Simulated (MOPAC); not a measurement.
**AlSiPNH7 (SMILES [AlH2][NH]P[SiH3]) at PM6 (photon energies (0, 0.65) eV)**

Aim: the energy difference between two shapes of AlSiPNH7 at PM6 (photon energies (0, 0.65) eV), from 2 runs. 

Program for the calculation: MOPAC 23.2.5.

3 further runs of the same task are left out: 1 that didn't finish, 2 set aside as unsound or not needed.

### Step 1. Starting point

AlSiPNH7 has 11 atoms, charge 0, and is taken as a singlet. SMILES: `[AlH2][NH]P[SiH3]`. The shape comes from GFN2-xTB, which is rough for such elements, and wasn't checked as a minimum. This is one conformer, not always the lowest.

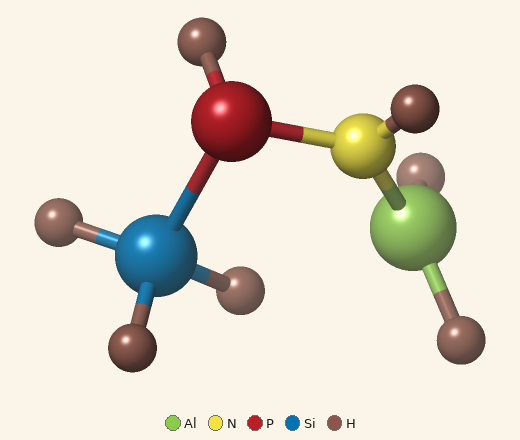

Viewed from a chosen angle; aluminium green, nitrogen yellow, phosphorus red, silicon blue, hydrogen brown.

### Step 2. The polarisability at PM6 (photon energies (0, 0.65) eV)

File mol.xyz:

```xyz
11

Al     0.316970     1.723460    -0.244190
N      1.276730     0.410480     0.542440
P      0.873510    -1.243160     0.860050
Si    -0.901280    -1.299060    -0.490610
H      0.631620     2.101400    -1.703100
H     -0.661300     2.555500     0.610660
H      2.238150     0.570090     0.833210
H      0.086400    -1.063760     2.015980
H     -2.080330    -1.908100     0.126110
H     -1.219660     0.134590    -0.810170
H     -0.560810    -1.981440    -1.740370
```

File alh7npsi.mop:

```
PM6 SHIFT=-5 XYZ POLAR(E=(0.0,0.65)) ITRY=70 1SCF AUX(PRECISION=6) THREADS=1
mol.xyz

Al  0.31697 1  1.72346 1 -0.24419 1
N   1.27673 1  0.41048 1  0.54244 1
P   0.87351 1 -1.24316 1  0.86005 1
Si -0.90128 1 -1.29906 1 -0.49061 1
H   0.63162 1  2.10140 1 -1.70310 1
H  -0.66130 1  2.55550 1  0.61066 1
H   2.23815 1  0.57009 1  0.83321 1
H   0.08640 1 -1.06376 1  2.01598 1
H  -2.08033 1 -1.90810 1  0.12611 1
H  -1.21966 1  0.13459 1 -0.81017 1
H  -0.56081 1 -1.98144 1 -1.74037 1
```

Launch:

```bash
$ obabel mol.xyz -omop -xk "PM6 SHIFT=-5 XYZ POLAR(E=(0.0,0.65)) ITRY=70 1SCF AUX(PRECISION=6) THREADS=1" -O alh7npsi.mop
$ mopac alh7npsi.mop
```

alh7npsi.out:

```text
MOPAC v23.2.5
PM6 CALCULATION RESULTS
[...]
           Empirical Formula: H7 N Al P Si  =    11 atoms
      MOLECULAR POINT GROUP   :   C1
[...]
     SCF FIELD WAS ACHIEVED
[...]
          FINAL HEAT OF FORMATION =        -45.30973 KCAL/MOL =    -189.57590 KJ/MOL
          COSMO AREA              =        146.92 SQUARE ANGSTROMS
          COSMO VOLUME            =        146.50 CUBIC ANGSTROMS
          IONIZATION POTENTIAL    =          8.529134 EV
          HOMO LUMO ENERGIES (EV) =         -8.529  0.207
          NO. OF FILLED LEVELS    =         12
          MOLECULAR WEIGHT        =        107.1028         POINT GROUP:  C1
[...]
              NET ATOMIC CHARGES AND DIPOLE CONTRIBUTIONS
  ATOM NO.   TYPE          CHARGE      No. of ELECS.   s-Pop       p-Pop       d-Pop
    1         Al           0.511100        2.4889     0.99689     1.44791     0.04410
    2          N          -0.815545        5.8155     1.52908     4.28646
    3          P           0.200193        4.7998     1.57723     3.19624     0.02633
    4         Si           0.145862        3.8541     1.23213     2.09876     0.52326
    5          H          -0.107895        1.1079     1.10789
    6          H          -0.107865        1.1079     1.10786
    7          H           0.265766        0.7342     0.73423
    8          H           0.010174        0.9898     0.98983
    9          H          -0.030573        1.0306     1.03057
   10          H          -0.048179        1.0482     1.04818
   11          H          -0.023038        1.0230     1.02304
 DIPOLE           X         Y         Z       TOTAL
 POINT-CHG.    -0.488    -0.751    -0.151     0.909
 HYBRID        -0.853     1.022     0.133     1.338
 SUM           -1.341     0.270    -0.018     1.368
[...]
          CARTESIAN COORDINATES
    NO.       ATOM         X         Y         Z
     1        Al        1.9168    0.4427    0.0459
     2         N        0.8080   -0.9705   -0.1472
     3         P       -0.9121   -1.0827    0.0165
     4        Si       -1.2801    1.1173   -0.0277
     5         H        2.4577    1.1401   -1.2155
     6         H        2.4399    0.8017    1.4522
     7         H        1.1636   -1.8752   -0.4461
     8         H       -0.9995   -1.1483    1.4222
     9         H       -2.1854    1.5751    1.0270
    10         H        0.0607    1.7625    0.1843
    11         H       -1.7770    1.5177   -1.3453
[...]
 * JOB ENDED NORMALLY *
[...]
```

It took 0.08 s on 1 thread of Arm Neoverse V1, shared host.

### Step 3. The distorted shape

File mol.xyz:

```xyz
11
AlH7NPSi polarizability
Al     0.315374     1.727878    -0.291755
N      1.253340     0.419198     0.596906
P      0.887727    -1.221797     0.854528
Si    -0.863871    -1.401725    -0.495517
H      0.605261     2.159616    -1.722380
H     -0.597652     2.510118     0.625078
H      2.325528     0.495922     0.750976
H      0.142759    -1.101486     2.010423
H     -2.064716    -1.920158     0.138876
H     -1.209149     0.065725    -0.773146
H     -0.565924    -2.024935    -1.751711
```

File alh7npsi.mop:

```
PM6 1SCF POLAR(E=(0.0,0.65)) XYZ ITRY=70 CHARGE=0 SHIFT=-5 AUX(PRECISION=6) T=10M THREADS=1
AlH7NPSi polarizability

Al  0.31537 1  1.72788 1 -0.29175 1
N   1.25334 1  0.41920 1  0.59691 1
P   0.88773 1 -1.22180 1  0.85453 1
Si -0.86387 1 -1.40173 1 -0.49552 1
H   0.60526 1  2.15962 1 -1.72238 1
H  -0.59765 1  2.51012 1  0.62508 1
H   2.32553 1  0.49592 1  0.75098 1
H   0.14276 1 -1.10149 1  2.01042 1
H  -2.06472 1 -1.92016 1  0.13888 1
H  -1.20915 1  0.06573 1 -0.77315 1
H  -0.56592 1 -2.02494 1 -1.75171 1
```

Launch:

```bash
$ obabel mol.xyz -omop -xk "PM6 1SCF POLAR(E=(0.0,0.65)) XYZ ITRY=70 CHARGE=0 SHIFT=-5 AUX(PRECISION=6) T=10M THREADS=1" -O alh7npsi.mop
$ mopac alh7npsi.mop
```

alh7npsi.out:

```text
MOPAC v23.2.5
PM6 CALCULATION RESULTS
[...]
           Empirical Formula: H7 N Al P Si  =    11 atoms
      MOLECULAR POINT GROUP   :   C1
[...]
     SCF FIELD WAS ACHIEVED
[...]
          FINAL HEAT OF FORMATION =        -40.04542 KCAL/MOL =    -167.55004 KJ/MOL
          COSMO AREA              =        147.59 SQUARE ANGSTROMS
          COSMO VOLUME            =        147.37 CUBIC ANGSTROMS
          IONIZATION POTENTIAL    =          8.467413 EV
          HOMO LUMO ENERGIES (EV) =         -8.467  0.160
          NO. OF FILLED LEVELS    =         12
          MOLECULAR WEIGHT        =        107.1028         POINT GROUP:  C1
[...]
              NET ATOMIC CHARGES AND DIPOLE CONTRIBUTIONS
  ATOM NO.   TYPE          CHARGE      No. of ELECS.   s-Pop       p-Pop       d-Pop
    1         Al           0.516299        2.4837     0.99922     1.44195     0.04253
    2          N          -0.808907        5.8089     1.56757     4.24133
    3          P           0.182920        4.8171     1.54749     3.24229     0.02730
    4         Si           0.133308        3.8667     1.23166     2.10421     0.53082
    5          H          -0.103458        1.1035     1.10346
    6          H          -0.097379        1.0974     1.09738
    7          H           0.269107        0.7309     0.73089
    8          H           0.019484        0.9805     0.98052
    9          H          -0.030980        1.0310     1.03098
   10          H          -0.052417        1.0524     1.05242
   11          H          -0.027975        1.0280     1.02797
 DIPOLE           X         Y         Z       TOTAL
 POINT-CHG.    -0.175    -0.483    -0.477     0.701
 HYBRID        -0.795     0.521    -0.269     0.988
 SUM           -0.970     0.038    -0.746     1.224
[...]
          CARTESIAN COORDINATES
    NO.       ATOM         X         Y         Z
     1        Al        1.9384    0.4896    0.0330
     2         N        0.8282   -0.9709   -0.0966
     3         P       -0.8659   -1.0843    0.0032
     4        Si       -1.3595    1.0787   -0.0259
     5         H        2.5166    1.2277   -1.1661
     6         H        2.4272    0.7221    1.4448
     7         H        1.1411   -1.8771   -0.6065
     8         H       -0.9960   -1.2239    1.3704
     9         H       -2.1817    1.5256    1.0866
    10         H        0.0028    1.7241    0.2522
    11         H       -1.8147    1.5523   -1.3001
[...]
 * JOB ENDED NORMALLY *
[...]
```

It took 0.08 s on 1 thread of Arm Neoverse V1, shared host.

### Step 4. Outcome

Level: PM6 (photon energies (0, 0.65) eV).

| quantity | value |
| --- | --- |
| first shape: dipole moment | 1.37 D |
| first shape: HOMO energy | -8.53 eV |
| first shape: LUMO energy | 0.21 eV |
| first shape: HOMO–LUMO gap | 8.74 eV |
| first shape: heat of formation | -45.3 kcal/mol |
| first shape: mean static polarisability | 79.7 bohr³ |
| distorted shape: dipole moment | 1.22 D |
| distorted shape: HOMO energy | -8.47 eV |
| distorted shape: LUMO energy | 0.16 eV |
| distorted shape: HOMO–LUMO gap | 8.63 eV |
| distorted shape: heat of formation | -40.0 kcal/mol |
| distorted shape: mean static polarisability | 79.7 bohr³ |
| energy change with the atoms displaced | 0.228 eV |

What this shows: With the atoms displaced the energy rises by 0.23 eV (22.0 kJ/mol). The first shape isn't relaxed at this level, so the change isn't measured from a minimum.
